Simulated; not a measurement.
## TiO2: 7 runs along one coordinate

System: TiO2 (slab, 3 atoms in the cell).
Method: DFT PBE+D3(BJ), scalar-relativistic, plane waves, PAW, PAW set soft_1, no spin polarisation.

The 7 runs differ only in the geometry, by a strain of the cell at fixed fractional positions. Against run 4, the strain is εxx = η and εyy = η.

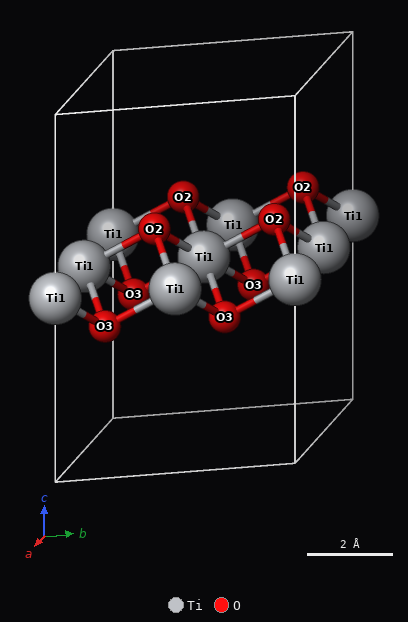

Figure 1. The structure of run 4 (ball-and-stick view of the 2 × 2 repeat of the cell, with the vacuum cut short, seen slightly off an axis; atoms are numbered from 1 in the order of the input).

**Input of run 4**
```yaml
crystal:
  lattice:
    - [2.977, 0.0, 0.0]
    - [-1.4885, 2.5781576271, 0.0]
    - [0.0, 0.0, 32.0]
  atoms:
    - { symbol: Ti, position: [0.0, 0.0, 0.5] }
    - { symbol: O, position: [0.3333333333, 0.6666666667, 0.53225] }
    - { symbol: O, position: [0.6666666667, 0.3333333333, 0.46775] }
  periodic: [true, true, false]
basis:
  ecutwfc: 420
kpoints:
  mp_grid: { grid: [9, 9, 1] }
hamiltonian:
  xc: pbe
  pseudopotentials: { kind: paw, paw: { folder: soft_1 } }
  dispersion: d3bj
scf:
  occupations: { method: gaussian, width: 0.02 }
output:
  forces: true
  stress: true
  eigenvalues: true
```

Command:
```bash
dft run input.yaml --threads 1 --pin off --max-ram 3072MiB --backend cpu --events-out ev --progress --plain --runs-dir out
```

Lattice vectors (Å) and fractional positions of run 4:
```
   2.977000    0.000000    0.000000
  -1.488500    2.578158    0.000000
   0.000000    0.000000   32.000000
Ti  0.000000  0.000000  0.500000
O   0.333333  0.666667  0.532250
O   0.666667  0.333333  0.467750
```

Run 5 differs from it as follows:
```diff
-    - [2.977, 0.0, 0.0]
-    - [-1.4885, 2.5781576271, 0.0]
+    - [3.026, 0.0, 0.0]
+    - [-1.513, 2.6205928718, 0.0]
```

**Results, with one run withheld**

| run | strain parameter η (%) | free energy per atom, from the lowest run given (meV) | gap on the mesh (eV) |
| --- | --- | --- | --- |
| 1 | −5.0050 | 68.79 | 2.92 |
| 2 | −3.3255 | 20.22 | 2.91 |
| 3 | −1.6795 | 0.00 | 2.88 |
| 4 | 0.0000 | 3.95 | 2.73 |
| 5 | 1.6460 | ? | ? |
| 6 | 3.3255 | 73.51 | 2.44 |
| 7 | 5.0050 | 134.76 | 2.30 |

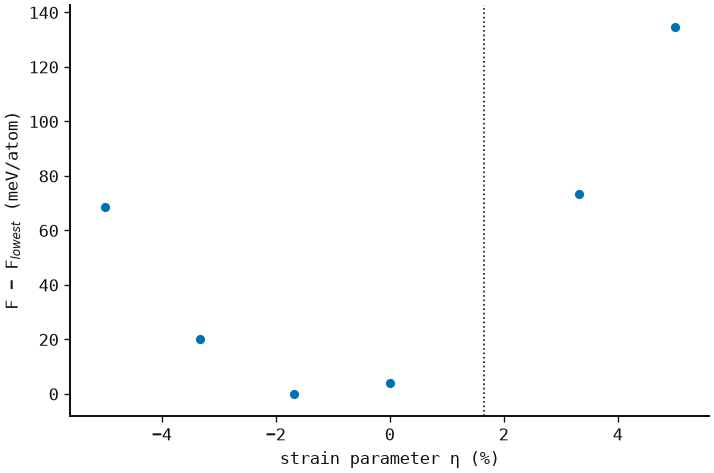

Figure 2. Free energy per atom of the runs given; the dotted line marks run 5.

Estimate the energy of run 5 from the others.

A cubic polynomial in the coordinate, fitted to the 6 runs given, misses them by at most 0.17 meV per atom. With x = η + 0.2799, it reads F = 1.5523 + 6.9178 x + 3.9936 x² − 0.10134 x³ (meV per atom). At run 5 it gives 28.96 meV per atom, and the run itself gives 29.00. The fit has its minimum at η = −1.1192 %. The gap on the mesh goes, without turning, from 2.92 eV in run 1 to 2.30 eV in run 7; run 5 has 2.58 eV. These are gaps of this functional on this mesh, which can miss the band edges; they aren't the measured gap.

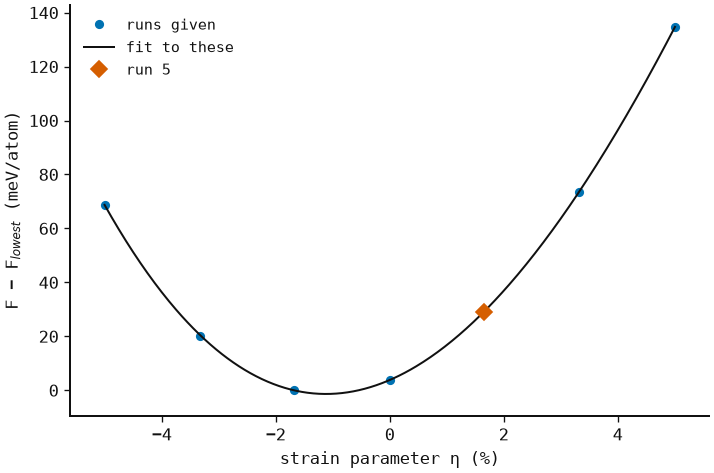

Figure 3. The fit and the withheld run.

**Output, shortened to warnings, some set-up lines, iterations and results (run 5)**
```
Basis set: ecut = 420 eV, 4895 PW (Γ), exchange–correlation on 48×48×432 points (8 copies of the dense FFT grid, shifted against one another)
Symmetry: 12 space group operations
k-points: 12 of 81
Initial density: superposition of atomic densities (neutral atoms: chi_scale 0, normalization atom)
[...]
SCF iter   1: F=—  HF=-3643.022877 eV  |F-HF|=—  |Δ(HF+E_count)|=         —  Δρ=8.31e-2  dr2=1.93e1  ethr=3.10e-3  ⟨swp⟩=11.8  Hψ=1592  notcnv=0
SCF iter   2: F=—  HF=-3644.965078 eV  |F-HF|=—  |Δ(HF+E_count)|=    1.94e0  Δρ=1.85e-1  dr2=1.03e2  ethr=3.10e-3  ⟨swp⟩=5.5  Hψ=792  notcnv=0  recentre
SCF iter   3: F=—  HF=-3639.958743 eV  |F-HF|=—  |Δ(HF+E_count)|=    5.01e0  Δρ=4.66e-2  dr2=6.68e0  ethr=3.10e-3  ⟨swp⟩=5.8  Hψ=753  notcnv=0  defer=3
SCF iter   4: F=—  HF=-3638.652765 eV  |F-HF|=—  |Δ(HF+E_count)|=    1.31e0  Δρ=1.23e-2  dr2=4.96e-1  ethr=3.10e-3  ⟨swp⟩=3.2  Hψ=531  notcnv=0  defer=1
SCF iter   5: F=—  HF=-3638.582271 eV  |F-HF|=—  |Δ(HF+E_count)|=   7.05e-2  Δρ=4.00e-3  dr2=4.88e-2  ethr=2.07e-3  ⟨swp⟩=2.8  Hψ=379  notcnv=0
SCF iter   6: F=—  HF=-3638.577834 eV  |F-HF|=—  |Δ(HF+E_count)|=   4.44e-3  Δρ=8.08e-4  dr2=1.90e-3  ethr=2.03e-4  ⟨swp⟩=3.2  Hψ=419  notcnv=0
SCF iter   7: F=—  HF=-3638.577573 eV  |F-HF|=—  |Δ(HF+E_count)|=   2.61e-4  Δρ=5.34e-4  dr2=8.67e-4  ethr=7.94e-6  ⟨swp⟩=3.3  Hψ=484  notcnv=0  defer=1
SCF iter   8: F=—  HF=-3638.577397 eV  |F-HF|=—  |Δ(HF+E_count)|=   1.76e-4  Δρ=2.24e-4  dr2=1.52e-4  ethr=3.61e-6  ⟨swp⟩=2.6  Hψ=334  notcnv=0
SCF iter   9: F=—  HF=-3638.577371 eV  |F-HF|=—  |Δ(HF+E_count)|=   2.60e-5  Δρ=5.37e-5  dr2=9.84e-6  ethr=6.35e-7  ⟨swp⟩=2.8  Hψ=331  notcnv=0
SCF iter  10: F=—  HF=-3638.577447 eV  |F-HF|=—  |Δ(HF+E_count)|=   7.68e-5  Δρ=1.57e-5  dr2=6.12e-7  ethr=4.10e-8  ⟨swp⟩=2.9  Hψ=316  notcnv=0
SCF iter  11: F=-3638.577447 eV  HF=-3638.577447 eV  |F-HF|=1.24e-8  |Δ(HF+E_count)|=   1.76e-8  Δρ=2.67e-6  dr2=1.34e-8  ethr=4.17e-10  ⟨swp⟩=10.5  Hψ=1320  notcnv=0
SCF 1 converged in 11 iterations: F = -3638.577447 eV  dr2 = 1.34e-8
SCF converged after 11 iterations
Free energy (F): -3638.577447 eV
Harris-Foulkes:  -3638.577447 eV  (|F-HF|=1.24e-8)
Internal energy: -3638.577447 eV  (E = F + TS)
E sigma→0 (E₀):  -3638.577447 eV
Fermi energy:    -7.243823 eV
--- Per-component energies (eV) ---
  E_band       = -601.551351
  E_kinetic    = 610.050580
  E_local      = -47634.256718  (includes V_loc(G=0)·N_el)
  E_nonlocal   = 160.584620
  E_hartree    = 23421.854133
  E_xc         = -258.900402
  E_vxc        = -327.478500  (∫ρ·V_xc dr)
  E_paw        = -1363.432468  (= ΣΔE_a)
  E_vpaw       = -254.167864  (= ΣTr[D̂ρ^β])
  E_aug_tail   = 0.001431  (compensation charges beyond the density's cutoff)
  E_ewald      = 21425.909820
  E_disp       = -0.388444  (pairwise vdW)
  E_smearing   = -0.000000  (= −TS)
  E_closure    = -0.000000  (closes the sum)
  Σ components = -3638.577447   (vs F -3638.577447, Δ=0.00e0)
--- Forces (eV/Å), atoms counted from 1 ---
  atom   1  Ti     0.00000000     0.00000000     0.00000000
  atom   2  O      0.00000000    -0.00000000    -1.47994536
  atom   3  O      0.00000000     0.00000000     1.47994536
  max |Σ_I F_I| component: 0.00e0 eV/Å
--- 2D stress c σ (N/m, compression-positive) ---
       -6.488964       0.000000       0.000000
        0.000000      -6.488964       0.000000
        0.000000       0.000000       0.000000
  P = ½ c Tr σ = -6.4890 N/m
```

Cost: 7 timed runs behind this (PBE+D3(BJ) single point; inputs of 3 atoms) needed 2.1 to 2.8 s of wall time each (median 2.3 s), on one thread of Intel Xeon 6975P-C (Granite Rapids). The hosts were shared, and the program was a development build.
